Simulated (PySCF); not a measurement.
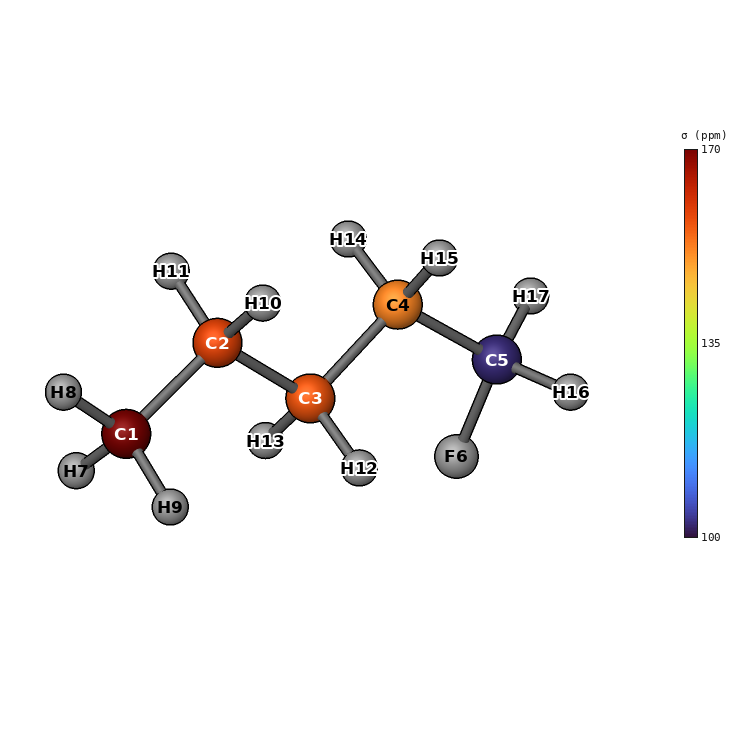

Atoms are coloured by their isotropic NMR shieldings (C only, the others grey). Geometry: an image of a reaction path computed with GFN2-xTB, not a minimum. Method: GIAO PBE0/pcSseg-1 NMR shielding, non-relativistic, gas phase (PySCF 2.14.0).

List the isotropic NMR shieldings of the C atoms.

| atom | σ (ppm) |
| --- | --- |
| C1 | 169.8 |
| C2 | 158.5 |
| C3 | 156.4 |
| C4 | 151.8 |
| C5 | 102.6 |

Time and hardware: the PBE0/pcSseg-1 NMR shielding run behind this (17 atoms in its input) took 15 s (wall time) on one thread of Intel Xeon Platinum 8488C, with a peak memory of 0.82 GiB. The host was shared, so the time is rough.
